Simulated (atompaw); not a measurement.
## Pseudopotential generation, with input and output: As

System: arsenic (As, Z = 33), core [Ar] 3d10, reference valence 4s2 4p3, valence charge 5.
Method: PAW (atompaw) potential, PBEsol, scalar-relativistic, made with atompaw 4.2.0.5.

## The input
```
As 33
GGA-PBESOL scalarrelativistic loggrid 1500 logderivrange -3 5 201
4 4 3 0 0 0
4 1 3
0 0 0
c
c
c
v
c
c
v
c
1
1.90 1.50 1.65 1.45
y
1.5
n
y
0.45
n
custom rrkj gramschmidtortho sinc
2 0 ultrasoft
1.90
1.90
1.90
1.75
```

The lines that ask for output files, and the closing END, are left off the end of the input.

Hardware: 1 CPU thread, shared host.

Launched with:
```bash
atompaw < As.input > As.log
```

## Output
```
 Completed calculations for As (AE)

 Exchange-correlation type: GGA, Perdew-Burke-Ernzerhof modified (PBEsol)

 Radial integration grid is logarithmic
 r0 =   2.5579037E-04 h =   8.4410822E-03   n =      1500 rmax =   8.0000000E+01

 Scalar relativistic calculation

 AEatom converged in  45 iterations
   nz     =  33.00
   delta  =       2.118917811850E-15

 All Electron Orbital energies:
  n  l      occupancy      energy
  1  0      2.0000000E+00 -8.6067294E+02
  2  0      2.0000000E+00 -1.0918668E+02
  3  0      2.0000000E+00 -1.3957821E+01
  4  0      2.0000000E+00 -1.0659701E+00
  2  1      6.0000000E+00 -9.5768371E+01
  3  1      6.0000000E+00 -9.8096178E+00
  4  1      3.0000000E+00 -3.8193963E-01
  3  2      1.0000000E+01 -2.9871918E+00

 Total energy
   Total                    :    -4518.41331192196958

 ---
 Completed calculations for As (SC)

 Exchange-correlation type: GGA, Perdew-Burke-Ernzerhof modified (PBEsol)

 Radial integration grid is logarithmic
 r0 =   2.5579037E-04 h =   8.4410822E-03   n =      1500 rmax =   8.0000000E+01

 Scalar relativistic calculation

 SCatom converged in   2 iterations
   nz     =  33.00
   delta  =       4.474324355157E-17

 Valence Electron Orbital energies:
  n  l      occupancy      energy
   4  0      2.0000000E+00 -1.0659701E+00
   4  1      3.0000000E+00 -3.8193963E-01

 Total energy
   Total                    :    -4518.41331192145481
   Valence                  :     -172.38647312418388

 PAW parameters:
       lmax =            1
         rc =    1.9012202276975163
        irc =         1057
   rc_shape =    1.5009672494739563
    rc_vloc =    1.6609988455633384
    rc_core =    1.4511256307929303
   Vloc: Non norm-conserving form with l= 2;e=   0.0000E+00
   Projector type: RRKJ pseudization + Gram-Schmidt ortho.
   Sinc^2 compensation charge shape zeroed at   1.5010E+00

 Number of basis functions     4
 No.   n  nodes  l      Energy         Cp coeff         Occ
  1    4    3    0   -0.1065970E+01  0.1000000E+01  0.2000000E+01
  2  999    4    0    0.1500000E+01  0.6740820E-02  0.0000000E+00
  3    4    2    1   -0.3819396E+00  0.1000000E+01  0.3000000E+01
  4  999    3    1    0.4500000E+00 -0.6421761E-02  0.0000000E+00

 Eigenvalues of overlap operator (in the basis of projectors):
    1       -8.56476726E-02
    2        6.55233866E-01
    3        1.22778575E+00
    4        2.06793845E+01

The overlap operator has at least one negative eigenvalue!
It might be not positive definite...
Program is stopping.
This probably means that your projectors are too similar
or that your PAW basis is incomplete.
Advice: try to change your input parameters (f.i. : reference energies).
```

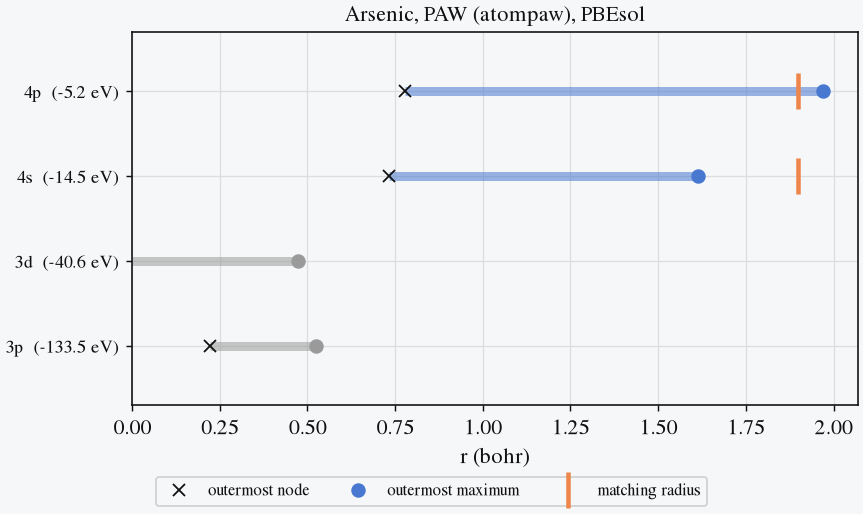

Outer shells of the all-electron reference atom: each bar runs from the outermost node (or the nucleus) to the outermost maximum of u(r); the tick is the radius chosen for the pseudo-wave. Shells without a tick have no pseudo-wave of their own. Levels, nodes and maxima are from ld1.x, scalar-relativistic.

- Radii against the shells: 4s: 1.90 bohr, outside the maximum; 4p: 1.90 bohr, between node and maximum.

## What the run reported

- outcome: ended with an error
- wall time: 5.6 s

## What went wrong

The generator stopped with the message “atompaw: The overlap operator has at least one negative eigenvalue!”. In words: the overlap operator built from these waves and projectors is not positive definite.
